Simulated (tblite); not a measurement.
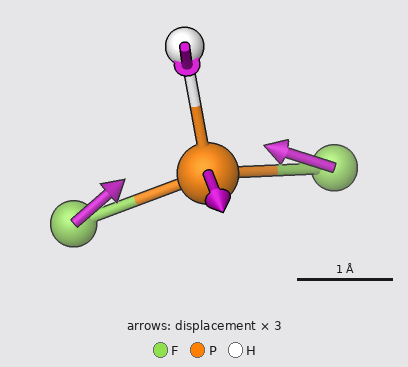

This is a relaxation of PHF₂. The starting structure is drawn; purple arrows show the displacements, magnified 3 times. The two geometries are superimposed by the best rigid fit.

A ball-and-stick model, seen from a free direction.

The calculation used tblite 0.8.0, GFN2-xTB geometry optimisation, gas phase. 

What did the optimiser do to the structure, and how much energy did it gain?

The atom that moves furthest after the best rigid fit is an F atom (0.27 Å). By element the largest moves are F 0.27 Å, H 0.23 Å, P 0.22 Å. Near-neighbour distances that change, for instance: F–P 1.736 → 1.616 Å, F–P 1.699 → 1.617 Å, H–P 1.460 → 1.418 Å. Bond angles that change, for instance: F–P–H 109.3° → 92.6°, F–P–F 110.7° → 94.8°, F–P–H 108.3° → 92.6°. The energy falls by 1.184 eV in 11 geometry steps.
